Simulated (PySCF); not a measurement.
# NMR shielding calculation of C6H12

The run: NMR shielding calculation of C6H12. Method and program: GIAO PBE0/pcSseg-1 NMR shielding, non-relativistic, gas phase (PySCF 2.14.0).

The geometry comes from this level: PBE0-D3(BJ)/def2-SVP. Figures and captions count atoms from 1; the log counts them from 0 in places.

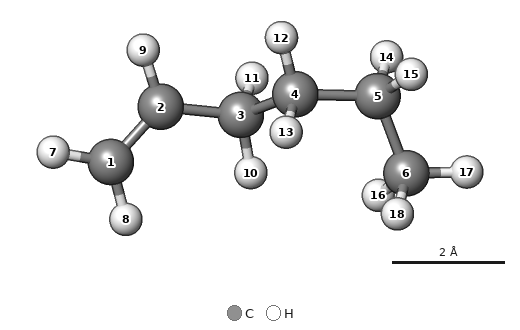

Fig. 1: The structure as given in the input (ball-and-stick view, seen at a tilt; atoms are numbered from 1 in the order of the input). Bond lengths as drawn: C–C 1.33 to 1.53 Å and C–H 1.09 to 1.11 Å.

Key numbers:

```json
{"quantity": "outcome", "value": "converged"}
{"quantity": "total energy", "value": "−235.516115 hartree"}
{"quantity": "HOMO", "value": "−7.34 eV"}
{"quantity": "LUMO", "value": "0.46 eV"}
{"quantity": "dipole moment", "value": "0.46 D"}
{"quantity": "isotropic shielding, C", "value": "35.4 to 170.0 ppm"}
{"quantity": "isotropic shielding, H", "value": "25.2 to 30.6 ppm"}
{"quantity": "hardware", "value": "1 CPU thread, shared host"}
{"quantity": "wall time", "value": "12 s"}
{"quantity": "peak memory", "value": "0.94 GiB"}
```

Input file:
```
{"job": {"xc": "PBE0", "basis": "pcSseg-1", "kind": "nmr", "pop": false}, "charge": 0, "multiplicity": 1}
C      2.975806     0.693787    -0.229219
C      2.131485    -0.195531     0.294412
C      0.728537    -0.435649    -0.164866
C     -0.307978    -0.130017     0.917268
C     -1.745512    -0.459590     0.526779
C     -2.289764     0.364081    -0.631392
H      3.987080     0.825810     0.165075
H      2.685419     1.323963    -1.076942
H      2.466328    -0.801405     1.147597
H      0.531866     0.165898    -1.067432
H      0.620379    -1.494974    -0.464837
H     -0.045141    -0.693292     1.829799
H     -0.233420     0.937290     1.191040
H     -1.816155    -1.534728     0.280995
H     -2.390553    -0.311985     1.409539
H     -1.741156     0.175267    -1.566974
H     -3.348531     0.134073    -0.823371
H     -2.217450     1.443319    -0.419467
```

The first line tells a small driver script what to run in PySCF; the rest is the geometry in Å.

Run as:
```bash
OMP_NUM_THREADS=1 python <driver script> task.json out
```

What the program printed:
```
coarse grid: 13960 points
cycle   1  E = -235.4315354362  dE =  3.381e-01  |g| = 4.066e-01  |ddm| = 3.499e+00
cycle   2  E = -235.4265885452  dE =  4.947e-03  |g| = 4.420e-01  |ddm| = 7.390e-01
cycle   3  E = -235.4787728426  dE = -5.218e-02  |g| = 2.892e-02  |ddm| = 3.870e-01
cycle   4  E = -235.4788912546  dE = -1.184e-04  |g| = 1.800e-02  |ddm| = 4.336e-02
cycle   5  E = -235.4789684088  dE = -7.715e-05  |g| = 5.290e-03  |ddm| = 1.830e-02
cycle   6  E = -235.4789747774  dE = -6.369e-06  |g| = 1.940e-03  |ddm| = 5.428e-03
final grid: 131712 points
cycle   7  E = -235.5160953385  dE = -3.581e-05  |g| = 8.657e-03  |ddm| = 2.871e-02
cycle   8  E = -235.5160881822  dE =  7.156e-06  |g| = 1.024e-02  |ddm| = 1.484e-02
cycle   9  E = -235.5161148455  dE = -2.666e-05  |g| = 1.017e-03  |ddm| = 8.051e-03
cycle  10  E = -235.5161150924  dE = -2.469e-07  |g| = 2.712e-04  |ddm| = 9.720e-04
cycle  11  E = -235.5161151099  dE = -1.752e-08  |g| = 8.273e-05  |ddm| = 2.845e-04
cycle  12  E = -235.5161151116  dE = -1.712e-09  |g| = 1.891e-05  |ddm| = 8.466e-05
cycle  13  E = -235.5161151117  dE = -8.890e-11  |g| = 2.590e-06  |ddm| = 1.959e-05
```

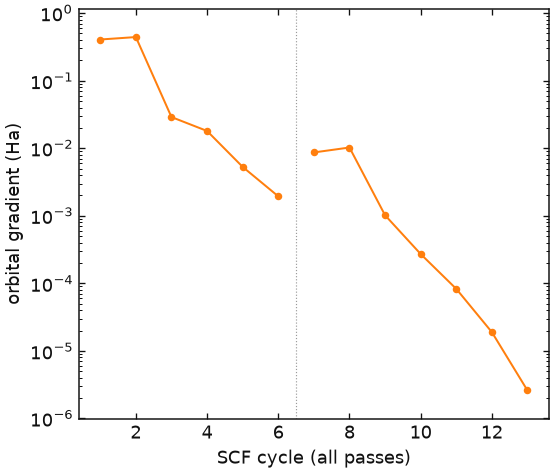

Fig. 2: Convergence of the self-consistent field: orbital gradient against the SCF cycle. The dotted line marks the change from a coarse to the final integration grid. The first 6 cycles use a coarse grid, the final grid takes over at cycle 7, and the field converges after 13 cycles in all.

```
converged SCF energy = -235.5161151117

GIAO shielding tensors (ppm)
atom      isotropic    diamagn.    paramagn.     s11        s22        s33       span
  0 C       62.531     253.856    -191.325    -50.019     85.100    152.512    202.531
  1 C       35.384     255.540    -220.156    -89.430     43.309    152.274    241.705
  2 C      147.434     248.642    -101.208    130.062    148.132    164.109     34.048
  3 C      150.309     249.258     -98.949    139.719    145.536    165.673     25.954
  4 C      159.023     246.180     -87.157    152.245    155.650    169.175     16.930
  5 C      170.026     247.214     -77.188    155.935    169.689    184.453     28.518
  6 H       26.061      27.413      -1.352     23.246     24.952     29.985      6.739
  7 H       25.937      31.378      -5.442     22.652     25.201     29.958      7.307
  8 H       25.234      30.264      -5.029     22.899     24.510     28.295      5.396
  9 H       29.173      33.856      -4.683     24.584     30.720     32.214      7.630
 10 H       29.555      31.873      -2.317     25.496     29.169     34.001      8.505
 11 H       29.758      32.269      -2.512     24.857     29.356     35.061     10.204
 12 H       30.291      32.823      -2.531     26.562     29.864     34.449      7.887
 13 H       30.082      30.727      -0.645     25.700     29.003     35.543      9.843
 14 H       29.731      29.642       0.089     24.329     28.613     36.251     11.922
 15 H       30.142      30.832      -0.690     25.432     29.852     35.142      9.710
 16 H       30.174      27.673       2.501     25.689     27.452     37.382     11.693
 17 H       30.620      30.021       0.599     26.850     28.426     36.583      9.733
```

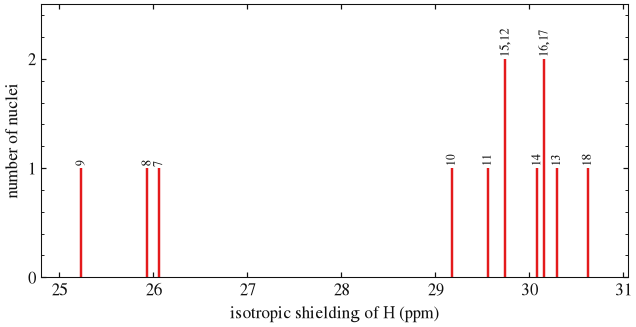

Fig. 3: Isotropic shieldings of the hydrogen nuclei in this fixed geometry, labelled by atom number; shielding grows to the right, so chemical shift grows to the left. The least shielded is H9 (25.2 ppm), the most shielded H18 (30.6 ppm).

Hardware: one thread of Arm Neoverse V2. The machine was shared with other jobs.
